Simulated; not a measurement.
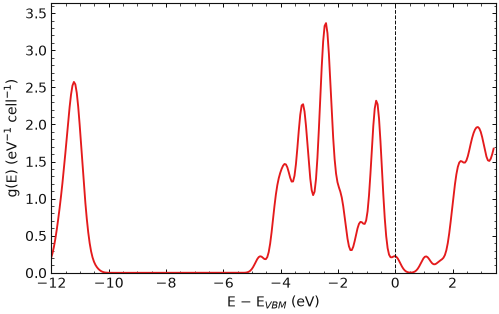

Density of states. Energies are counted from the top of the valence band. The curve is built from the levels of the k mesh with Gaussians 0.4 eV wide, which also blur the band edges.

System: SrTe, space group Pm-3m (No. 221), 2 atoms in the cell, CsCl type.

```cif
data_structure
_symmetry_space_group_name_H-M 'Pm-3m'
_symmetry_Int_Tables_number 221
_cell_length_a 4.0790
_cell_length_b 4.0790
_cell_length_c 4.0790
_cell_angle_alpha 90.000
_cell_angle_beta 90.000
_cell_angle_gamma 90.000
_cell_volume 67.87
loop_
_atom_site_label
_atom_site_type_symbol
_atom_site_symmetry_multiplicity
_atom_site_Wyckoff_symbol
_atom_site_fract_x
_atom_site_fract_y
_atom_site_fract_z
_atom_site_occupancy
Sr1 Sr 1 a 0.00000 0.00000 0.00000 1
Te1 Te 1 b 0.50000 0.50000 0.50000 1
```

Level of theory: DFT, HSE06 with spin-orbit coupling, plane waves, PAW, 4×4×4 k mesh, 420 eV cutoff.

Question: Is there a gap at the Fermi level, and how wide?

Answer: There is a gap; over the k points computed it is 1.07 eV (direct among those points).

Question: Where is the tallest peak of the filled states in the window?

Answer: Within the window shown, the tallest peak of the filled states lies 2.4 eV under the valence-band top, at about 3.4 states per eV and cell.

Question: How wide is the upper valence band?

Answer: The upper group of valence states starts about 4.7 eV under the valence-band top, with a gap beneath it; it holds about 6 electrons a cell.

The run behind this (2 atoms in its input) needed 2.1 min on 2 threads of Arm Neoverse V1. Command: `dft run input.yaml --threads 2 --pin off --max-ram 2211MiB --backend cpu --events-out ev --progress --plain --runs-dir out`. The host was shared, and the program was a development build.
